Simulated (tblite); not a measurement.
**Molecular dynamics of C7H7N**

C7H7N (4-vinylpyridine), SMILES C=Cc1ccncc1, computed with GFN2-xTB Langevin dynamics, gas phase (tblite 0.8.0).

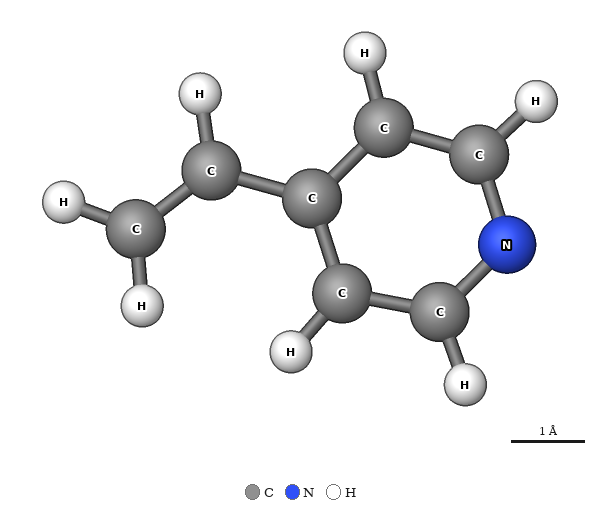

Fig. 1: The starting structure (ball-and-stick view, seen on its broad side). Bond lengths as drawn: C–C 1.33 to 1.46 Å, C–H 1.08 Å and C–N 1.32 Å.

Key numbers

```tsv
quantity	value
outcome	finished
mean temperature over the second half	99 K
trajectory	25 frames kept, 8100 fs
hardware	1 CPU thread, shared host
wall time	30 s
peak memory	0.39 GiB
```

Input
```
{"job": {"dt": 1.5, "steps": 5000, "equilibration": 400, "friction": 0.005, "h_mass": 4.0, "temperature": 100, "xc": "GFN2-xTB", "basis": "xTB", "kind": "md"}, "charge": 0, "multiplicity": 1}
C      2.585546    -0.256661     0.451363
C      1.642098     0.413756    -0.198457
C      0.205910     0.171446    -0.127684
C     -0.373355    -0.830658     0.653790
C     -1.749103    -0.976092     0.646528
N     -2.565933    -0.214646    -0.062877
C     -2.025431     0.737230    -0.804913
C     -0.663442     0.970786    -0.874083
H      3.627020    -0.008733     0.337931
H      2.366300    -1.073175     1.117985
H      1.927879     1.226711    -0.855001
H      0.233038    -1.486809     1.257191
H     -2.228586    -1.744230     1.239920
H     -2.723643     1.340749    -1.370702
H     -0.275955     1.762283    -1.498639
```

The first line tells a small driver script what to run in tblite; the rest is the geometry in Å.

Launch command:
```bash
OMP_NUM_THREADS=1 python <driver script> task.json out
```

What the program printed
```
t/fs     T/K   E - E0/eV
     0.0     61.6     0.0000
   337.5     73.0     0.1484
   675.0     76.7     0.1347
  1012.5     84.8     0.1305
  1350.0     73.8     0.2288
  1687.5     97.7     0.1701
  2025.0    107.4     0.1964
  2362.5     86.8     0.1034
  2700.0    100.3     0.1543
  3037.5    103.5     0.1102
  3375.0     91.9     0.2121
  3712.5     79.5     0.1226
  4050.0     99.1     0.1360
  4387.5     78.7     0.0997
  4725.0    122.0     0.1598
  5062.5    110.0     0.1725
  5400.0    110.8     0.1382
  5737.5     94.2     0.2077
  6075.0     95.4     0.1231
  6412.5     83.6     0.2505
  6750.0    123.7     0.1314
  7087.5     89.5     0.0911
  7425.0     70.6     0.1593
  7762.5    121.8     0.2315
  8100.0     86.3     0.1788
```

Trajectory as extended XYZ (Å, eV, eV/Å), 14 of the 25 frames kept, from step=0 to step=5400
```
15
Properties=species:S:1:pos:R:3:forces:R:3 step=0 time_fs=0.0 energy=-583.13340 temperature=61.6
C     2.5855   -0.2567    0.4514   -0.0010   0.0000   0.0000
C     1.6421    0.4138   -0.1985    0.0020  -0.0010   0.0000
C     0.2059    0.1714   -0.1277    0.0010  -0.0020   0.0010
C    -0.3734   -0.8307    0.6538    0.0000   0.0000   0.0010
C    -1.7491   -0.9761    0.6465   -0.0010  -0.0010  -0.0010
N    -2.5659   -0.2146   -0.0629    0.0000   0.0010  -0.0010
C    -2.0254    0.7372   -0.8049    0.0000   0.0020   0.0010
C    -0.6634    0.9708   -0.8741    0.0010  -0.0010   0.0000
H     3.6270   -0.0087    0.3379   -0.0030   0.0010   0.0010
H     2.3663   -1.0732    1.1180    0.0020   0.0000  -0.0010
H     1.9279    1.2267   -0.8550    0.0000   0.0000   0.0000
H     0.2330   -1.4868    1.2572    0.0020  -0.0020   0.0000
H    -2.2286   -1.7442    1.2399    0.0000   0.0020   0.0010
H    -2.7236    1.3407   -1.3707   -0.0010  -0.0010  -0.0020
H    -0.2760    1.7623   -1.4986   -0.0010   0.0010   0.0010
15
Properties=species:S:1:pos:R:3:forces:R:3 step=450 time_fs=675.0 energy=-582.99875 temperature=76.7
C     2.2576   -0.6474    0.5481    0.2980  -0.6730  -0.0700
C     1.3954    0.0800   -0.1282   -1.1460   0.2620  -0.0010
C    -0.0709   -0.1068   -0.0919    0.5560  -0.3100  -0.0160
C    -0.6738   -1.1780    0.5762   -0.6780   0.2110  -0.4650
C    -2.0692   -1.2682    0.5388    0.8010  -1.3800   0.2130
N    -2.8343   -0.4283   -0.0921   -1.0200   0.3390   0.2110
C    -2.2696    0.6133   -0.6547   -0.5540   0.8730  -0.6630
C    -0.9165    0.7972   -0.7463    0.7530   0.4700   0.4000
H     3.3176   -0.4596    0.4964   -0.0660  -0.0700   0.1310
H     1.9111   -1.5367    1.0524    0.3260   0.1340   0.2390
H     1.7220    0.9272   -0.6935    0.1210   0.3760  -0.2340
H    -0.1290   -1.9813    1.0293    0.2370   0.0480   0.2290
H    -2.5713   -2.1519    0.9648    0.2230   0.5190  -0.0750
H    -2.9448    1.3667   -1.0831    0.1540  -0.4440   0.0570
H    -0.5215    1.6927   -1.2254   -0.0060  -0.3550   0.0450
15
Properties=species:S:1:pos:R:3:forces:R:3 step=900 time_fs=1350.0 energy=-582.90463 temperature=73.8
C     2.9793   -0.7002    0.3533   -0.2920  -0.4860  -0.0320
C     1.9852    0.0091   -0.1804   -0.1050   0.1880   0.0280
C     0.5681   -0.3946   -0.1943    1.7250  -1.8230   0.6550
C     0.2373   -1.7423    0.0673   -0.3850   0.1070   0.4750
C    -1.1093   -2.0779    0.0456    0.1990   0.3630  -0.1880
N    -2.0736   -1.2375   -0.2843   -0.1990   0.4260  -0.0950
C    -1.7183    0.0095   -0.5716   -1.2230  -0.2580  -0.3040
C    -0.4490    0.4672   -0.5070    1.3830   0.9380  -0.7450
H     4.0058   -0.3955    0.2721    0.0510   0.1970   0.0800
H     2.8389   -1.6720    0.8525   -0.0410   0.7080  -0.3570
H     2.1851    0.9894   -0.6347   -0.0050  -0.4600   0.1760
H     0.9337   -2.5370    0.3556   -0.0910   0.6540  -0.3280
H    -1.4335   -3.0768    0.2528   -0.1100  -0.3890   0.1000
H    -2.4410    0.7184   -0.9520   -0.5840  -0.3280   0.2140
H    -0.1547    1.4426   -0.8791   -0.3220   0.1630   0.3220
15
Properties=species:S:1:pos:R:3:forces:R:3 step=1350 time_fs=2025.0 energy=-582.93702 temperature=107.4
C     3.7506   -0.9057    0.0810    0.4100   0.4890  -0.1390
C     2.7065   -0.2257   -0.3844   -0.4810  -1.5220   0.4130
C     1.3133   -0.6922   -0.2069    0.6090  -0.3260   0.2340
C     0.9938   -2.0486   -0.0814   -0.5720   0.3730   0.2300
C    -0.3192   -2.4279    0.1266   -0.6770   0.8850  -0.1110
N    -1.3284   -1.5479    0.1039    0.1590  -0.6110   0.1280
C    -1.0148   -0.2844   -0.0308   -1.0680   0.5830  -0.1660
C     0.2538    0.1904   -0.1432    1.1070   1.1910  -0.0870
H     4.7918   -0.6128   -0.1012   -0.6420  -0.0220   0.0760
H     3.6239   -1.7599    0.7213   -0.0150  -0.0870  -0.0080
H     2.7809    0.6203   -1.0039    0.3390   0.9400  -0.4640
H     1.7591   -2.7674   -0.1166    0.7270  -0.7790  -0.0660
H    -0.6785   -3.4227    0.3162    0.3710  -0.3640  -0.0910
H    -1.8035    0.4645   -0.0948   -0.2660  -0.4380   0.1980
H     0.4284    1.2683   -0.1521   -0.0010  -0.3110  -0.1460
15
Properties=species:S:1:pos:R:3:forces:R:3 step=1575 time_fs=2362.5 energy=-583.03002 temperature=86.8
C     3.8397   -1.4114   -0.0667   -0.2040   0.4830  -0.3930
C     2.8128   -0.6313   -0.4007    0.3650   0.0770  -0.1170
C     1.4154   -0.9931   -0.2831    0.3890  -0.4150   0.0350
C     1.0309   -2.3306   -0.1662   -1.2990  -0.0370  -0.0500
C    -0.3467   -2.5918   -0.0560    0.7830   1.1140   0.0250
N    -1.2522   -1.6277   -0.0405   -0.0070   0.5910  -0.0330
C    -0.8650   -0.3510   -0.1567   -0.2770  -0.5520  -0.1360
C     0.4597    0.0200   -0.3044   -0.6290  -0.0600   0.2230
H     4.8555   -1.0997   -0.2012    0.1770   0.1610   0.0140
H     3.7162   -2.4054    0.3062   -0.1200  -0.1840   0.1800
H     2.9207    0.3752   -0.8013    0.4620  -0.1730   0.1670
H     1.7308   -3.1522   -0.2113   -0.0100   0.1940   0.0620
H    -0.7547   -3.5688    0.0563   -0.0330  -0.5890  -0.0160
H    -1.6695    0.3900   -0.1699    0.2490  -0.3110   0.0680
H     0.7083    1.0741   -0.3878    0.1560  -0.2990  -0.0290
15
Properties=species:S:1:pos:R:3:forces:R:3 step=2025 time_fs=3037.5 energy=-583.02320 temperature=103.5
C     4.0187   -1.3142   -0.2256    0.2300   0.1960   0.0050
C     3.0196   -0.5033    0.1006    0.2340  -0.4530  -0.1520
C     1.6303   -0.8984    0.0290   -0.3800   0.6020   0.0480
C     1.2314   -2.2151    0.0500   -0.5930  -0.6430  -0.6980
C    -0.1229   -2.5030   -0.1445    0.1820  -0.6150   0.4810
N    -1.0778   -1.6068   -0.2078    0.1360   0.7750  -0.2920
C    -0.6966   -0.3199   -0.1946   -0.4840  -0.9740   0.3790
C     0.6127    0.0593   -0.0748    0.0950  -0.2370   0.0910
H     5.0227   -0.9306   -0.1610    0.1330  -0.2410  -0.0880
H     3.8825   -2.3254   -0.5802    0.0730   0.1760   0.0920
H     3.2507    0.5032    0.3847   -0.1190   0.3640   0.1440
H     1.9623   -3.0037    0.0794   -0.0670  -0.1580   0.2000
H    -0.4838   -3.5338   -0.1697    0.2330   0.1930  -0.0110
H    -1.5050    0.3918   -0.1978   -0.0560   0.1420  -0.1540
H     0.8286    1.0923   -0.0457    0.3840   0.8710  -0.0440
15
Properties=species:S:1:pos:R:3:forces:R:3 step=2475 time_fs=3712.5 energy=-583.01076 temperature=79.5
C     4.2362   -1.5629   -1.0004    0.1950  -0.5640  -0.0260
C     3.2934   -0.6552   -1.1412   -0.7430   0.6020   0.6520
C     1.8647   -0.8804   -0.8891   -0.0120   0.3570  -0.3000
C     1.3072   -2.1291   -0.6468    0.0650  -0.8050   0.1690
C    -0.0689   -2.2576   -0.4895    0.6520   1.7490   0.1170
N    -0.8689   -1.1981   -0.5025   -0.3430   0.0250   0.0500
C    -0.3554    0.0165   -0.6794   -0.1730  -0.7900   0.2370
C     0.9868    0.2162   -0.8777    0.5240   0.2750  -0.3650
H     5.2738   -1.3590   -1.0976    0.5050   0.3530  -0.1710
H     4.0415   -2.6007   -0.7986   -0.2370  -0.0820   0.0380
H     3.5261    0.3988   -1.2870    0.1540  -0.2670  -0.1800
H     1.9370   -3.0183   -0.5431   -0.2500   0.3760  -0.1960
H    -0.5353   -3.1650   -0.2317   -0.3840  -0.9380  -0.0100
H    -1.0422    0.8467   -0.6088   -0.1190  -0.0490  -0.1090
H     1.3312    1.2306   -1.0642    0.1660  -0.2440   0.0940
15
Properties=species:S:1:pos:R:3:forces:R:3 step=2925 time_fs=4387.5 energy=-583.03372 temperature=78.7
C     4.5572   -1.9821    0.1912   -0.4700   1.2890  -0.0360
C     3.9226   -0.8254   -0.1006    0.6720  -1.6010   0.2980
C     2.5002   -0.6881   -0.3470   -0.4960  -0.5060  -0.2100
C     1.6430   -1.7528   -0.6975   -0.4040   0.5540   0.3900
C     0.2795   -1.4974   -0.8804    0.5360  -0.0440   0.1070
N    -0.2320   -0.2764   -0.7790   -0.1890  -0.5370   0.0730
C     0.5655    0.7242   -0.4414    0.1120  -0.7900  -0.4690
C     1.9210    0.5713   -0.2309    0.2420   0.4590  -0.0900
H     5.6067   -1.9944    0.4150    0.1530   0.0700  -0.0760
H     4.0641   -2.9189    0.3225   -0.2960  -0.2320  -0.1340
H     4.5077    0.0760   -0.1208    0.0180   0.2490  -0.0690
H     2.0025   -2.7582   -0.7648    0.1980  -0.2240  -0.1280
H    -0.4146   -2.3221   -1.1091    0.3480   0.5860   0.0440
H     0.0667    1.6582   -0.4328   -0.1730   0.8310   0.2140
H     2.5629    1.4241   -0.0213   -0.2500  -0.1040   0.0870
15
Properties=species:S:1:pos:R:3:forces:R:3 step=3375 time_fs=5062.5 energy=-582.96092 temperature=110.0
C     4.8796   -1.8292    0.8697   -0.0390   1.6280  -0.8700
C     4.1529   -0.9130    0.1973    0.4070  -0.8030   0.7350
C     2.7423   -1.0633   -0.1073   -0.4860  -0.4820   0.0340
C     1.8981   -1.9189    0.6082   -0.2640  -0.6340   0.8200
C     0.5271   -1.9997    0.3218    0.7140  -0.2590  -0.2750
N    -0.0225   -1.3207   -0.6670    0.4420   0.7250  -0.2800
C     0.7796   -0.4830   -1.3387   -1.0040  -0.1140  -0.8890
C     2.1362   -0.3438   -1.1353   -0.3840   0.4050   0.1060
H     5.9082   -1.6113    1.1549   -0.3910  -0.2860  -0.1700
H     4.4618   -2.7819    1.0723   -0.0420  -0.4720   0.3470
H     4.5482    0.0339   -0.1282    0.3370   0.0910   0.0940
H     2.2930   -2.5302    1.4444   -0.2600   0.5190  -0.6310
H    -0.1371   -2.7062    0.8278    0.3180   0.3450  -0.0120
H     0.2999    0.0742   -2.1890    0.3400  -0.5590   0.9730
H     2.6505    0.3872   -1.7380    0.3110  -0.1040   0.0170
15
Properties=species:S:1:pos:R:3:forces:R:3 step=3825 time_fs=5737.5 energy=-582.92570 temperature=94.2
C     4.4804   -2.4382    0.4084   -0.3050   0.1010   0.1590
C     3.5933   -1.6482   -0.2160    0.1730  -1.4280   0.8670
C     2.1529   -1.7030   -0.0335   -0.0150  -0.6740   0.4420
C     1.4953   -2.6609    0.7725   -1.7450   1.5010  -0.4890
C     0.0847   -2.4772    0.9262    1.1180   0.0000  -0.2080
N    -0.6387   -1.4852    0.4059    1.4200  -0.1040   0.0400
C     0.0438   -0.6067   -0.3298   -0.5230   0.2050  -0.2420
C     1.3932   -0.7053   -0.6307   -0.5820   0.1930   0.0930
H     5.5197   -2.2174    0.2051   -0.0070  -0.4440   0.2430
H     4.2344   -3.2429    1.1434    0.2690   0.9860  -0.8820
H     3.9560   -0.9244   -0.9060    0.1320   0.4740  -0.3320
H     2.0238   -3.4393    1.2820   -0.0400  -0.1400   0.0370
H    -0.4910   -3.1423    1.5447   -0.0030  -0.3130   0.0940
H    -0.5397    0.2453   -0.6976    0.1530  -0.3820   0.0220
H     1.8587    0.0072   -1.2993   -0.0450   0.0250   0.1550
15
Properties=species:S:1:pos:R:3:forces:R:3 step=4050 time_fs=6075.0 energy=-583.01034 temperature=95.4
C     4.4652   -2.6790    0.2932   -0.0730   0.9990  -1.1200
C     3.7229   -1.7120   -0.2834    0.3100  -0.7920  -0.1170
C     2.2762   -1.5133   -0.1207    0.0620   0.6980   0.2130
C     1.4222   -2.4573    0.4605    0.8910   0.2280  -0.4390
C     0.0881   -2.1902    0.5617   -0.3130   0.7330  -0.4400
N    -0.4720   -1.0537    0.1584   -0.1900  -0.1880   0.5010
C     0.3265   -0.1150   -0.2898   -0.0770   0.5660  -0.7670
C     1.6776   -0.2959   -0.5026    0.7690  -0.2500   0.3500
H     5.5095   -2.8283    0.0221   -0.3270   0.2770   0.1470
H     4.0924   -3.3867    0.9886   -0.3640  -0.2530   0.4150
H     4.1851   -1.0450   -1.0237   -0.1340  -0.2350   0.4540
H     1.8390   -3.3887    0.7567    0.0520  -0.5680   0.2860
H    -0.5879   -2.8998    0.9539   -0.5930  -0.6740   0.3730
H    -0.1407    0.8293   -0.5970    0.0670  -0.3850   0.2180
H     2.2885    0.5195   -0.8743   -0.0820  -0.1580  -0.0750
15
Properties=species:S:1:pos:R:3:forces:R:3 step=4500 time_fs=6750.0 energy=-583.00199 temperature=123.7
C     4.6303   -2.9967    0.0644    0.0860   0.2630  -0.0050
C     3.9986   -2.0441   -0.6232   -0.8020   0.1120   0.9000
C     2.5519   -1.6625   -0.4978    0.9290   0.4900  -0.8350
C     1.5695   -2.4448    0.1005    0.0220  -0.3030   0.2860
C     0.2673   -1.9830    0.1866    0.0310   1.1740  -0.4600
N    -0.0945   -0.7920   -0.3170   -0.0640  -0.5490   0.3050
C     0.8169   -0.0355   -0.9088    0.0970  -0.6220   0.3320
C     2.1448   -0.4154   -1.0282    0.1980  -0.2160   0.0080
H     5.7094   -3.0885    0.0469   -0.1510   0.0270  -0.3020
H     4.1762   -3.7021    0.7372   -0.3510   0.0520  -0.0620
H     4.6005   -1.3556   -1.1986   -0.1260   0.0040  -0.1830
H     1.8241   -3.4062    0.5230    0.0150  -0.0100  -0.0380
H    -0.5326   -2.5180    0.6871    0.2010  -0.0640  -0.1370
H     0.4658    0.9116   -1.2834   -0.0530   0.0940  -0.0750
H     2.8241    0.2738   -1.5363   -0.0320  -0.4490   0.2660
15
Properties=species:S:1:pos:R:3:forces:R:3 step=4950 time_fs=7425.0 energy=-582.97408 temperature=70.6
C     3.7668   -2.9731    0.0465    0.3500   1.0250   0.1470
C     3.2694   -1.7318    0.0555    0.7670  -0.2680  -0.1020
C     1.8622   -1.3992   -0.0794    0.5420  -0.3320   0.3080
C     0.8790   -2.2454    0.3942   -0.3360   0.1910  -0.2780
C    -0.4231   -1.8271    0.2783   -1.1710  -0.4620   0.1420
N    -0.8432   -0.6757   -0.2173    0.8920   0.1870  -0.6150
C     0.1127    0.1116   -0.7238    0.2370  -0.3850   1.3360
C     1.4696   -0.1904   -0.6156   -1.1260  -0.0980  -0.1280
H     4.8345   -3.1475    0.1327   -0.2910   0.0250  -0.0190
H     3.1467   -3.8308   -0.0447   -0.2750  -0.3910  -0.0700
H     3.9390   -0.8679    0.1225   -0.1430  -0.3470  -0.0530
H     1.1038   -3.1782    0.8469    0.1620  -0.5090   0.2520
H    -1.2197   -2.4923    0.6122    0.0410   0.1720   0.0810
H    -0.1837    1.1010   -0.9843   -0.2900   0.3760  -0.5320
H     2.2116    0.4796   -0.9360    0.6410   0.8140  -0.4690
15
Properties=species:S:1:pos:R:3:forces:R:3 step=5400 time_fs=8100.0 energy=-582.95461 temperature=86.3
C     3.9115   -2.8256   -1.1398   -1.1790  -0.0780   0.1950
C     3.4060   -1.6160   -0.8586    0.2480  -1.1470  -0.7280
C     2.0421   -1.3384   -0.4345    0.3840  -0.0010   0.0630
C     1.1607   -2.3467   -0.0079    0.3030   1.2490   0.1270
C    -0.0438   -1.9407    0.4798   -1.5230   0.6910   0.1690
N    -0.4908   -0.6773    0.4967    0.3880  -0.9190   0.4500
C     0.3539    0.2529    0.1216   -0.5140   0.4810  -0.1380
C     1.6123   -0.0066   -0.3776    0.4100  -0.0110  -0.0750
H     4.8962   -2.9900   -1.5411   -0.0540   0.0720   0.1660
H     3.2563   -3.6988   -1.0230    0.6280   0.2850  -0.0590
H     4.0347   -0.7896   -1.0850    0.2410   0.7830   0.1330
H     1.3894   -3.3692    0.0614    0.5270  -0.8930  -0.1400
H    -0.7700   -2.6247    0.8954    0.0190  -0.2980  -0.0980
H    -0.0636    1.2446    0.2539    0.3070   0.1880  -0.2550
H     2.2589    0.8132   -0.7037   -0.1860  -0.4030   0.1890
```

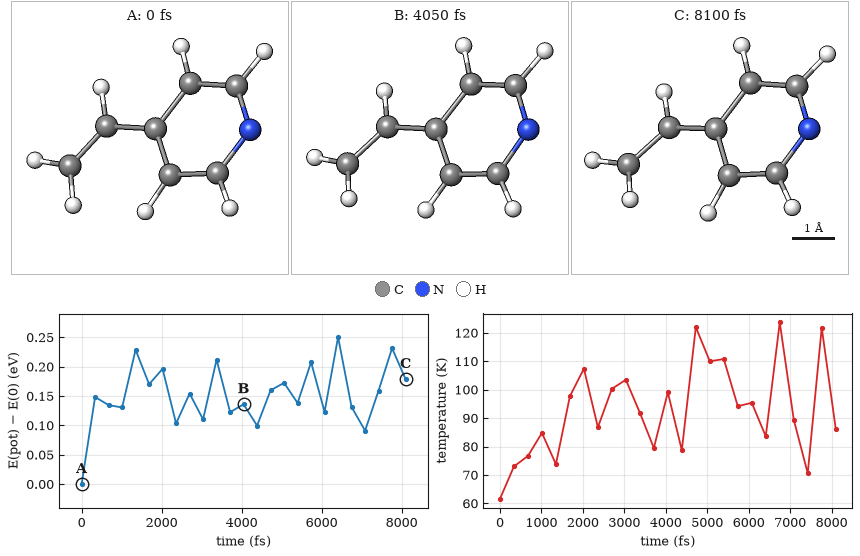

Fig. 2: Frames of the molecular dynamics (ball-and-stick, seen at a tilt) above the curves, on which the letters mark them. The trajectory kept here has 25 frames over 8100 fs. The temperature starts at 62 K, ranges from 62 to 124 K and averages 99 K over the second half. The potential energy ends 0.179 eV above its first value. After an unweighted best fit of the last frame on the first, the root-mean-square displacement is 0.10 Å, and H10 has moved furthest (0.23 Å).

Hardware: one thread of AMD EPYC 7B13. The machine was shared with other jobs.
